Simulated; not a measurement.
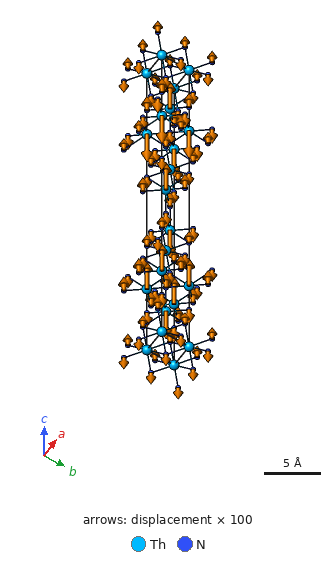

This is a relaxation of crystalline Th₃N₄ (built on the Th3N4 type) (coarse preliminary run). The starting structure is drawn; orange arrows show the displacements (the part carried along by the change of the cell is left out), magnified 100 times.

The picture is a ball-and-stick view of the conventional cell (3 times the calculation's cell), seen from a free direction. Lengths and directions refer to the drawn axes.

Case: volume 17.402 Å^3/atom.

These are results of DFT PBE, scalar-relativistic, plane waves, PAW, not measurements. Set-up: plane-wave cutoff 420 eV; k-point mesh 6 × 6 × 6; occupations gaussian; smearing width 0.05 eV; no spin polarisation; cell relaxed at fixed volume; force threshold 0.04 eV/Å; at most 40 steps.

> Which element moves most?

Thorium: up to 0.028 Å, against 0.015 Å for nitrogen.

> Describe the change and its energy.

Over 2 accepted moves (4 points after the start) the energy falls by 4.1 meV per atom. Largest force component: 0.58 eV/Å at the start, 0.028 eV/Å at the end. Pressure: −1.22 GPa at the start and −2.73 GPa at the end. The line search rejected the trial step at point 1 of the run. At 1 point the geometry stayed and the basis and grid were re-selected for the new cell (energy shift of 0.1 meV per atom at most each time). The largest moves relative to the cell, 0.028 Å, are those of Th atoms. Largest moves by element: Th 0.028 Å, N 0.015 Å. The drawn cell changes at constant volume: a = b 3.870 → 3.893 Å (+0.6 %), c 28.169 → 27.850 Å (−1.1 %). Some distances before and after: N–Th 2.976 → 2.945 Å, N–Th 2.457 → 2.473 Å, N–Th 2.308 → 2.322 Å, N–Th 2.542 → 2.553 Å. The space group stays R-3m (No. 166). Cost: 13 s on 4 threads of Arm Neoverse V2, with other jobs on the host, peak memory 0.53 GiB.
